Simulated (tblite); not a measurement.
**C5H8AlBr: frequency calculation**

- system: C5H8AlBr, SMILES C#[C][Al]([Br])[CH](C)C
- method: GFN2-xTB harmonic vibrations, gas phase (tblite 0.8.0)

It belongs to a series of runs on one base structure; here: H on Al replaced by iPr.

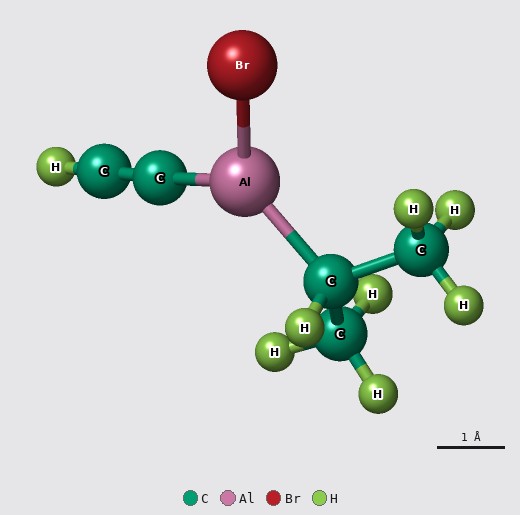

**Figure 1.** The input geometry (ball-and-stick view, seen at a tilt). Sticks mark near contacts.

Input file
```
{"job": {"kind": "ir", "xc": "GFN2-xTB", "basis": "xTB"}, "charge": 0, "multiplicity": 1}
C      3.691520    -0.806527    -0.568918
C      2.626628    -0.618384    -0.023389
Al     0.992877    -0.312644     0.976290
Br     1.107230    -0.681237     3.209662
C     -0.731547     0.314934     0.143823
C     -1.973180    -0.327090     0.788031
C     -0.672401     0.044146    -1.366294
H      4.609221    -0.970941    -1.063129
H     -0.838491     1.407318     0.270213
H     -1.999745    -1.399285     0.589163
H     -2.888713     0.114571     0.392644
H     -1.967841    -0.183913     1.871245
H      0.245708     0.451869    -1.792897
H     -0.685013    -1.027238    -1.567607
H     -1.520670     0.496756    -1.880749
```

The first line tells a small driver script what to run in tblite; the rest is the geometry in Å.

Run on 1 CPU thread, shared host.

Launch command:
```bash
OMP_NUM_THREADS=1 python <driver script> task.json out
```

Log
```
mode    cm-1     km/mol
  1      27.1      0.16
  2      55.5      0.05
  3      70.0      3.55
  4      87.8      0.85
  5     154.2      1.40
  6     167.1     10.37
  7     207.6      1.98
  8     220.9     20.66
  9     233.0     14.22
 10     257.8     31.55
 11     369.0     18.95
 12     381.9     20.93
 13     566.4     94.19
 14     628.0    147.33
 15     685.1     40.66
 16     686.9     22.20
 17     899.5     14.58
 18     927.7      5.11
 19     982.0      6.98
 20     986.2      6.61
 21    1100.9      0.45
 22    1153.3      4.91
 23    1229.5      9.00
 24    1284.7      0.06
 25    1404.7      2.28
 26    1416.3      1.05
 27    1486.0      1.16
 28    1495.5      4.32
 29    1498.0      5.85
 30    1502.0      4.28
 31    2129.5     44.95
 32    2805.8     34.94
 33    2972.0     33.03
 34    2982.4     29.24
 35    2988.0     15.57
 36    2990.1     89.51
 37    2997.4     26.57
 38    3002.3     28.86
 39    3321.0      5.25
```

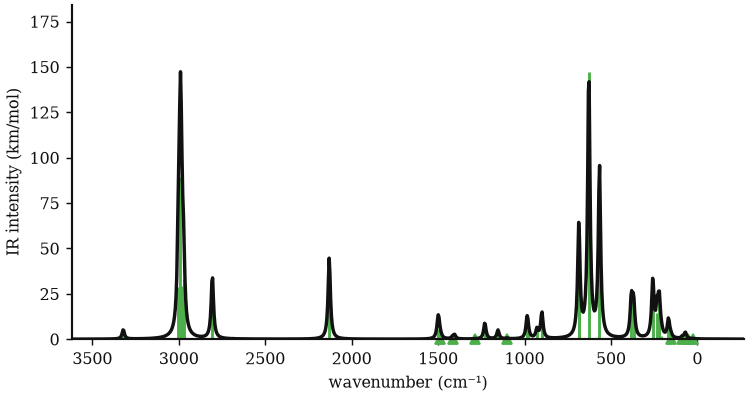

**Figure 2.** Harmonic infrared spectrum, unscaled: sticks (degenerate modes added up, dark ones marked on the axis) with a Lorentzian envelope of 16 cm⁻¹ full width, scaled to the tallest stick. 39 modes from 27 to 3321 cm⁻¹, none imaginary. The strongest line is at 628 cm⁻¹ (147 km/mol).

Summary

```json
{"quantity": "outcome", "value": "converged"}
{"quantity": "total energy", "value": "−541.6578 eV"}
{"quantity": "zero-point energy", "value": "69.1240 kcal/mol"}
{"quantity": "wall time", "value": "0.95 s"}
{"quantity": "peak memory", "value": "0.18 GiB"}
```

Hardware: one thread of Arm Neoverse N1. The machine was shared with other jobs.
